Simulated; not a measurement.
BH5SO2: several calculations on one system

Part 1: Relaxation

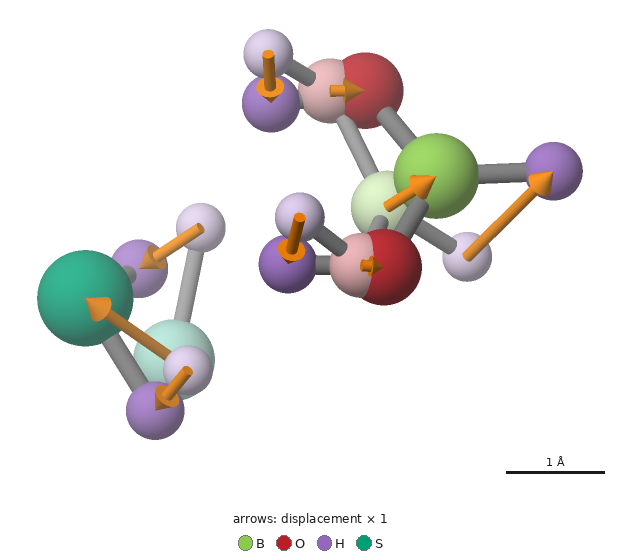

A relaxation of BH$_{5}$SO$_{2}$. The starting structure is drawn faded, the final one solid; orange arrows show the displacements, at their true length. The two geometries are superimposed by the best rigid fit.

Style: ball-and-stick. Shown from a free direction.

The run was meant to prepare an end point of a later path (reaction) calculation, from a guessed geometry; whether the relaxed structure still is that end point isn't judged here.

Level of theory: RKS PBE-D4/6-31G* in the program.

Input file:
```yaml
crystal:
  periodic: [false, false, false]
  atoms:
    - { symbol: B, position_ang: [-0.026942, -0.182609, 0.112082] }
    - { symbol: O, position_ang: [0.007853, -0.496029, 1.47324] }
    - { symbol: H, position_ang: [-0.863608, -0.758606, 1.82978] }
    - { symbol: H, position_ang: [1.010045, 0.114163, -0.412077] }
    - { symbol: O, position_ang: [-1.152753, -0.239299, -0.674747] }
    - { symbol: H, position_ang: [-1.953544, -0.539907, -0.20206] }
    - { symbol: S, position_ang: [-0.388812, 2.80198, 0.876481] }
    - { symbol: H, position_ang: [-1.32384, 2.124234, 0.152887] }
    - { symbol: H, position_ang: [-0.1358, 1.701574, 1.676315] }
basis:
  gaussian: { orbitals: "6-31G*" }
hamiltonian:
  xc: pbe
  dispersion: d4
relax:
  f_tol: 0.03
  max_steps: 50
output:
  orbitals: {}
```

Run as
```bash
dft run input.yaml --threads 1 --pin off --max-ram 2048MiB --backend cpu --events-out ev --progress --plain --runs-dir out
```

> What did the optimiser do to the structure, and how much energy did it gain?

H4 moves most after the best rigid fit: 1.55 Å. Largest moves by element: H 1.55 Å, S 1.40 Å, B 0.66 Å, O 0.36 Å. Among the contacts that change: S7–H9 1.384 → 1.359 Å, B1–O2 1.397 → 1.376 Å, O2–H3 0.978 → 0.982 Å, B1–H4 1.199 → 1.203 Å. Among the angles between lasting bonds that change: B1–O5–H6 114.0° → 111.2°. Over 21 accepted moves (24 points after the start) the energy falls by 22.2 kJ/mol. Largest force component: 0.49 eV/Å at the start, 0.025 eV/Å at the end. The line search rejected the trial steps at points 2, 6, 13 of the run, counted from 0. The forces were under the threshold at step 15 (counted from 0), but the run went on from there. The run took 63 s on 1 thread of Arm Neoverse V1, with other jobs on the host, peak memory 0.14 GiB.

Limits of the set-up: the start holds two separate molecules, 2.2 Å apart at their closest, whose relative position is a soft coordinate.

Part 2: Relaxation

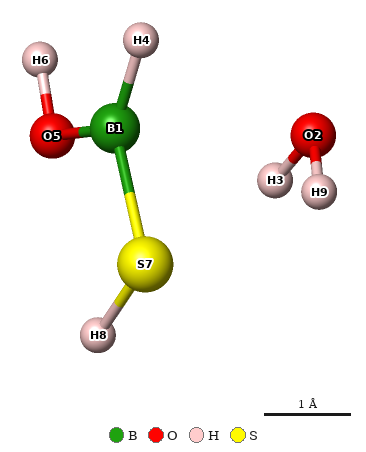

This is the input geometry for a relaxation of BH$_{5}$SO$_{2}$. A ball-and-stick model, seen at a tilt.

The run was meant to prepare an end point of a later path (reaction) calculation, from a guessed geometry; whether the relaxed structure still is that end point isn't judged here.

These are results of RKS PBE-D4/6-31G*, not measurements.

Input
```yaml
crystal:
  periodic: [false, false, false]
  atoms:
    - { symbol: B, position_ang: [-0.225952, 0.504784, -0.309323] }
    - { symbol: O, position_ang: [-0.061659, -0.22786, 2.189784] }
    - { symbol: H, position_ang: [-1.039786, -0.187406, 2.204715] }
    - { symbol: H, position_ang: [0.826316, -0.025002, -0.548546] }
    - { symbol: O, position_ang: [-1.454351, -0.065169, -0.511945] }
    - { symbol: H, position_ang: [-1.349488, -0.998599, -0.778392] }
    - { symbol: S, position_ang: [-0.17659, 2.318716, 0.152079] }
    - { symbol: H, position_ang: [-1.527095, 2.470357, 0.248759] }
    - { symbol: H, position_ang: [0.181205, 0.73568, 2.184767] }
basis:
  gaussian: { orbitals: "6-31G*" }
hamiltonian:
  xc: pbe
  dispersion: d4
relax:
  f_tol: 0.03
  max_steps: 50
```

Run as
```bash
dft run input.yaml --threads 1 --pin off --max-ram 2048MiB --backend cpu --events-out ev --progress --plain --runs-dir out
```

Question: Where does the relaxation end?

Answer: The atom that moves furthest after the best rigid fit is H9 (0.100 Å). Largest moves by element: H 0.100 Å, S 0.057 Å, O 0.053 Å, B 0.037 Å. Among the contacts that change: B1–S7 1.872 → 1.839 Å, O2–H9 0.994 → 0.981 Å, B1–O5 1.369 → 1.374 Å. After 6 accepted moves (8 points after the start) the energy has fallen by 0.016 eV. The largest force component goes from 0.5 to 0.014 eV/Å. The line search rejected the trial steps at points 2, 5 of the run, counted from 0. Cost: 24 s on 1 thread of Arm Neoverse V1, with other jobs on the host, peak memory 0.14 GiB.

Step by step:

```json
{"step": "0", "E − E(0), eV": "0.0000", "largest force component, eV/Å": "0.4988", "note": ""}
{"step": "1", "E − E(0), eV": "-0.0074", "largest force component, eV/Å": "0.6001", "note": ""}
{"step": "2", "E − E(0), eV": "-0.0062", "largest force component, eV/Å": "0.7353", "note": "rejected"}
{"step": "3", "E − E(0), eV": "-0.0130", "largest force component, eV/Å": "0.2858", "note": ""}
{"step": "4", "E − E(0), eV": "-0.0139", "largest force component, eV/Å": "0.2469", "note": ""}
{"step": "5", "E − E(0), eV": "-0.0136", "largest force component, eV/Å": "0.0625", "note": "rejected"}
{"step": "6", "E − E(0), eV": "-0.0151", "largest force component, eV/Å": "0.0536", "note": ""}
{"step": "7", "E − E(0), eV": "-0.0163", "largest force component, eV/Å": "0.0437", "note": ""}
{"step": "8", "E − E(0), eV": "-0.0164", "largest force component, eV/Å": "0.0137", "note": ""}
```

Final geometry:

```xyz
9

B    -0.2319    0.5342   -0.2884
O    -0.0606   -0.2589    2.1474
H    -1.0378   -0.2100    2.1123
H     0.8175    0.0041   -0.5387
O    -1.4587   -0.0607   -0.4616
H    -1.3367   -1.0011   -0.6968
S    -0.1818    2.3314    0.0963
H    -1.5295    2.5054    0.1937
H     0.1921    0.6811    2.2678
```

The end point in the same view:

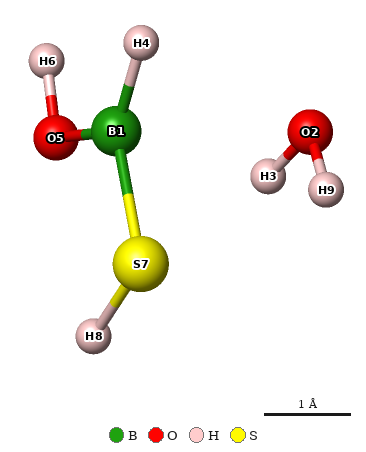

Limits of the set-up: the start holds two separate molecules, 2.5 Å apart at their closest, whose relative position is a soft coordinate.

Part 3: Path

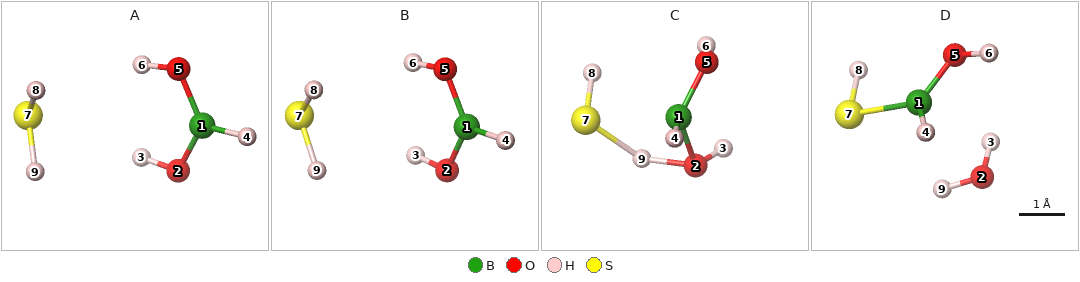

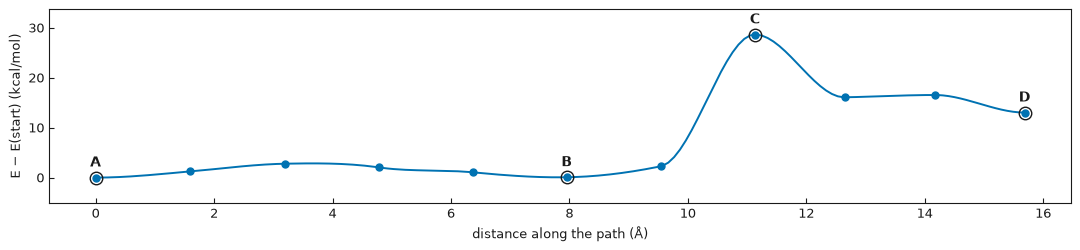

A search for the minimum-energy path of BH5SO2, made up at the start of BH$_{3}$O$_{2}$ and H₂S by the nudged elastic band. Images are numbered from 0 (start) to 10 (end). Frames A to D are images 0, 5, 7, 10. The picture is a ball-and-stick view, seen at a tilt.

Level of theory: RKS PBE-D4/6-31G* in the program. Run with 9 movable images; climbing image; force threshold 0.05 eV/Å; iteration limit 60; starting path through a guess of the saddle point.

### What happens along the path, and what is the barrier?

The energy climbs by 28.7 kcal/mol to image 7 and then falls by 15.6 kcal/mol, so the end point sits at +13.0 kcal/mol. The profile has 3 maxima (images 2, 7, 9) with a dip at image 5 (+0.1 kcal/mol), so the process runs in steps. The path has more than one stage, and so few images may leave a stage unresolved. Breaking: B1–O2 (1.38 → 1.57 at the top → 2.57 Å), S7–H9 (1.36 → 1.64 at the top → 2.75 Å). Forming: B1–S7 (3.93 → 2.23 at the top → 1.84 Å), O2–H9 (3.27 → 1.26 at the top → 0.98 Å). The band converged in 35 iterations. The largest component of the band force went from 20 to 0.043 eV/Å. The climbing image converged on the top of the path. Its vibrational analysis gives one imaginary mode (996i cm⁻¹), as a transition state must have.

Limits of the set-up: the start holds two separate molecules, 2.7 Å apart at their closest, whose relative position is a soft coordinate.

Cost: 12 min on 1 thread of Arm Neoverse V1, on a shared host, peak memory 0.13 GiB.
